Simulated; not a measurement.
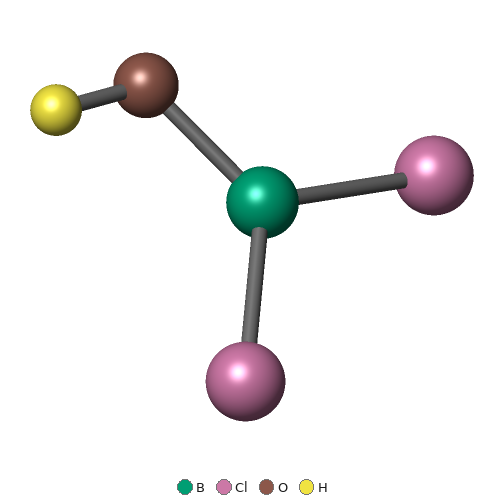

The picture shows a molecular structure as a ball-and-stick model. Every bond is drawn as one stick, whatever its order.

The computed structure is the end point of a PBE0-D4/def2-TZVP optimisation.

**Count the atoms of each element.**

BCl₂HO, 5 atoms: 1 boron, 2 chlorine, 1 hydrogen and 1 oxygen.

**Count the bonded pairs by element.**

2 B–Cl, 1 B–O, 1 O–H. Sticks follow a distance rule.

**Which point group does it belong to?**

Cs.

The parts below concern this one geometry. Atoms keep their numbers from picture to picture.

## Shape

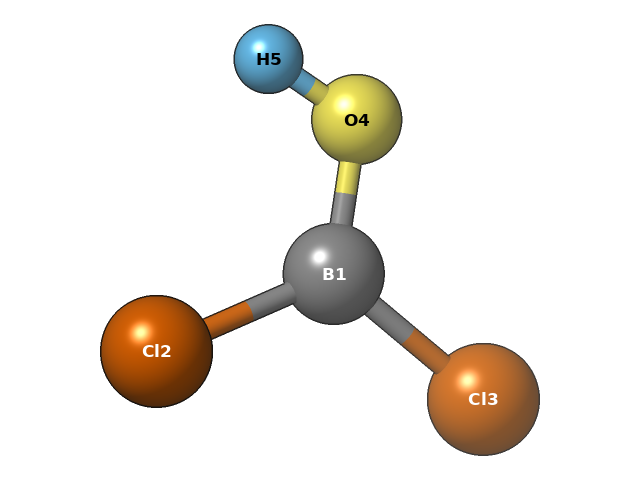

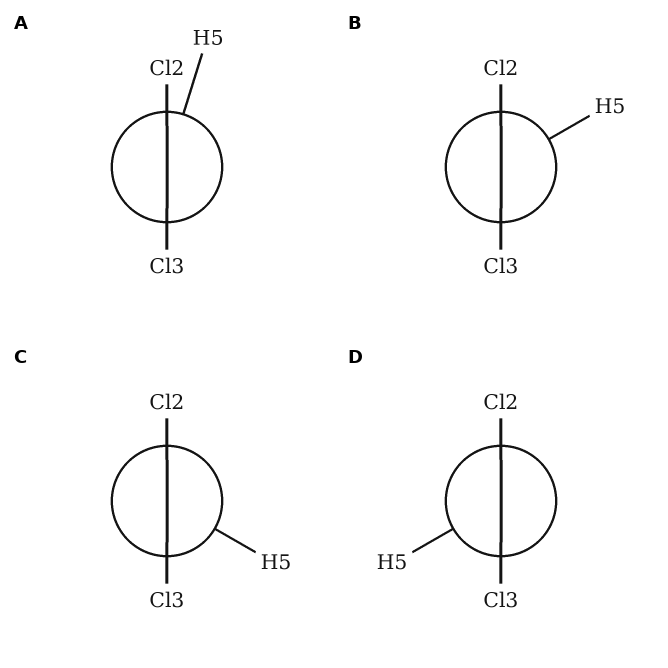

Distant atoms are faded towards the background colour. Bonds that would overlap in a projection are set slightly apart.

**Which Newman projection shows the view along B1–O4, with B1 in front?**

A. The torsion angle Cl2–B1–O4–H5 is 0°, synperiplanar (eclipsed).

## Charges

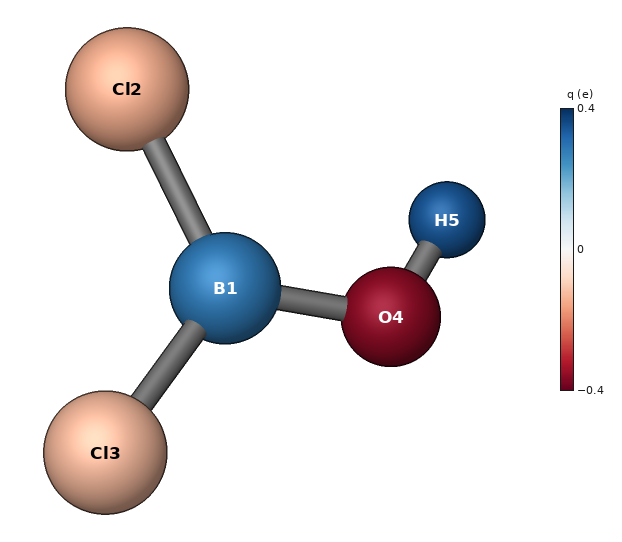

Atoms are coloured by their Mulliken charges. Level of theory: RKS PBE0-D4/def2-TZVP.

**Which atom carries the highest charge (most positive or least negative)?**

H5 (0.34 e).

**And the lowest?**

O4 (−0.36 e).

Give the Mulliken charges atom by atom.

| atom | value (e) |
| --- | --- |
| B1 | 0.28 |
| Cl2 | −0.14 |
| Cl3 | −0.13 |
| O4 | −0.36 |
| H5 | 0.34 |

## Vibrations

Harmonic vibrations computed with RKS PBE0-D4/def2-TZVP at a stationary point of the same level.

**How many vibrational modes are there, and where do they lie?**

9 modes: 265, 355, 507, 566, 584, 867, 1129, 1383, 3870 cm⁻¹.

## Electronic properties

Level of theory: RKS PBE0-D4/def2-TZVPP.

**Estimate the HOMO–LUMO gap.**

8.71 eV.

**Give the HOMO energy (Kohn–Sham orbital) at this level.**

−9.08 eV.

Mulliken values depend strongly on the basis set and can even reverse the polarity of a bond.

Wall time of the runs with 5 atoms in the input: PBE0-D4/def2-TZVPP, 2.3 s; PBE0-D4/def2-TZVP relaxation, 15 s; PBE0-D4/def2-TZVP vibrational analysis, 59 s. They ran on 4 threads of Intel Xeon at 2.5 GHz. Launch command: `dft run in.yaml --threads 4 --pin off --events-out ev --progress --plain --max-ram 9574MiB`. The times give a sense of scale, and aren't a controlled comparison. The hosts were shared, so the times are rough. The program was a development build.
